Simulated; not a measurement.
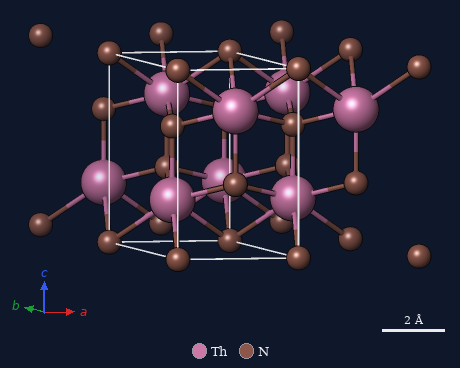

Starting structure of solid Th$_{2}$N$_{3}$ (a generated structure, set up in P-3m1) (coarse preliminary run). The picture is a ball-and-stick view of the cell of the calculation, repeated 2 × 2 × 1 with one cell outlined, seen from a free direction.

Theory: DFT PBE, scalar-relativistic, plane waves, PAW.

Input
```yaml
crystal:
  lattice:
    - [3.9057829609, -1.0e-10, 0.0]
    - [-1.9528914804, 3.3825072659, 0.0]
    - [0.0, 0.0, 6.2058439994]
  atoms:
    - { symbol: Th, position: [0.3333333333, 0.6666666667, 0.2518129007] }
    - { symbol: Th, position: [0.6666666667, 0.3333333333, 0.7481870993] }
    - { symbol: "N", position: [0.0, 0.0, 0.0] }
    - { symbol: "N", position: [0.3333333333, 0.6666666667, 0.6405531404] }
    - { symbol: "N", position: [0.6666666667, 0.3333333333, 0.3594468596] }
basis:
  ecutwfc: 420
kpoints:
  mp_grid: { grid: [6, 6, 4] }
hamiltonian:
  xc: pbe
scf:
  occupations: { method: gaussian, width: 0.1 }
output:
  forces: true
  stress: true
  eigenvalues: true
  write_density: true
  write_potential: true
  elf: true
  volumetric_format: npy
relax:
  adjacent_minimum: "off"
  f_tol: 0.03
  max_steps: 40
  cell: { stress_tol: 0.3, fix: [volume] }
```

Run as
```bash
dft run input.yaml --threads 2 --pin off --max-ram 5632MiB --backend cpu --events-out ev --progress --plain --runs-dir out
```

What does the optimiser find from here?

The largest moves relative to the cell, 0.017 Å, are those of Th1 and Th2. Th2 goes along +c. Largest moves by element: Th 0.017 Å, N 0.007 Å. The drawn cell changes at constant volume: a = b 3.906 → 3.918 Å (+0.3 %), c 6.206 → 6.167 Å (−0.6 %). Among the contacts that change: Th1–N3 2.744 → 2.734 Å, Th1–N4 2.412 → 2.422 Å, Th1–N5 2.352 → 2.360 Å. The space group stays P-3m1 (No. 164). Over 1 accepted move (3 points after the start) the energy falls by 1.3 meV per atom. Largest force component: 0.35 eV/Å at the start, 0.018 eV/Å at the end. Pressure: 0.22 GPa at the start and −0.60 GPa at the end. The line search rejected the trial step at point 1 of the run. At 1 point the geometry stayed and the basis and grid were re-selected for the new cell (energy shift of less than 0.05 meV per atom at most each time).

The structure at the end:

```
Th N
1.0
     3.91795    0.00000    0.00000
    -1.95898    3.39305    0.00000
     0.00000    0.00000    6.16735
Th N
2 3
Direct
  0.33333 0.66667 0.24909
  0.66667 0.33333 0.75091
  0.00000 0.00000 0.00000
  0.33333 0.66667 0.64172
  0.66667 0.33333 0.35828
```

Time and hardware: the PBE fixed-volume relaxation behind this (5 atoms in its input) took 9.6 s on 2 threads of Intel Xeon Platinum 8259CL (Skylake/Cascade Lake), with a peak memory of 0.47 GiB. The host was shared, so the time is rough. The program was a development build.
